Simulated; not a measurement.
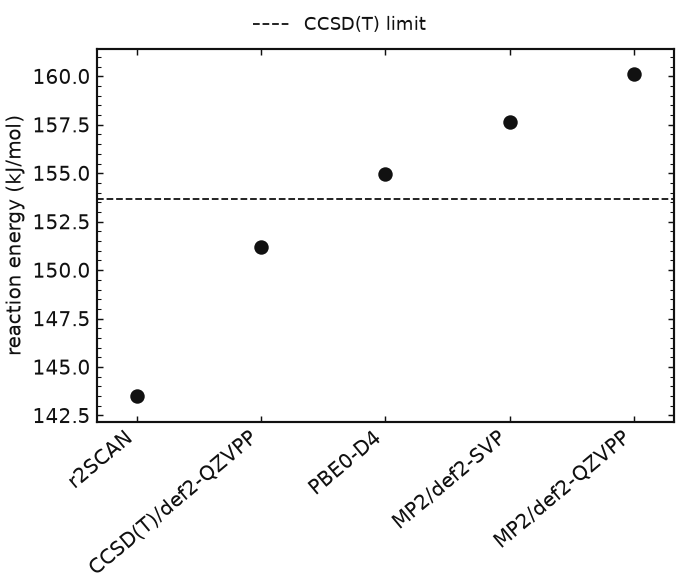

Electronic reaction energy of AgBr ([Br][Ag]) + HF (F) → AgF ([F][Ag]) + HBr (Br) (SMILES in brackets) at several levels (functionals in def2-TZVPP unless a basis is named), isolated molecules at PBE0-D4 triple-zeta geometries, minima by their frequencies, no zero-point or thermal terms. The line is frozen-core CCSD(T) at the basis limit (MP2 extrapolated from triple and quadruple zeta, plus CCSD(T) less MP2 in a smaller set). No dispersion term is added to r2SCAN. The distance of CCSD(T)/def2-QZVPP, MP2/def2-SVP and MP2/def2-QZVPP to the limit includes basis error. Core potentials past Kr.

Q: What range do the values span, the line included?

A: From 143.5 kJ/mol (r2SCAN) to 160.1 kJ/mol (MP2/def2-QZVPP).

Q: Give the values.

A:
```
             level  kJ/mol  less CCSD(T) limit
            r2SCAN   143.5               −10.2
CCSD(T)/def2-QZVPP   151.2                −2.5
           PBE0-D4   155.0                 1.3
      MP2/def2-SVP   157.6                 3.9
    MP2/def2-QZVPP   160.1                 6.4
     CCSD(T) limit   153.7                 0.0
```

Known limits of this run: no scalar relativity up to krypton; outer-core shells are correlated without core-valence functions, which makes the correlated values less sure.
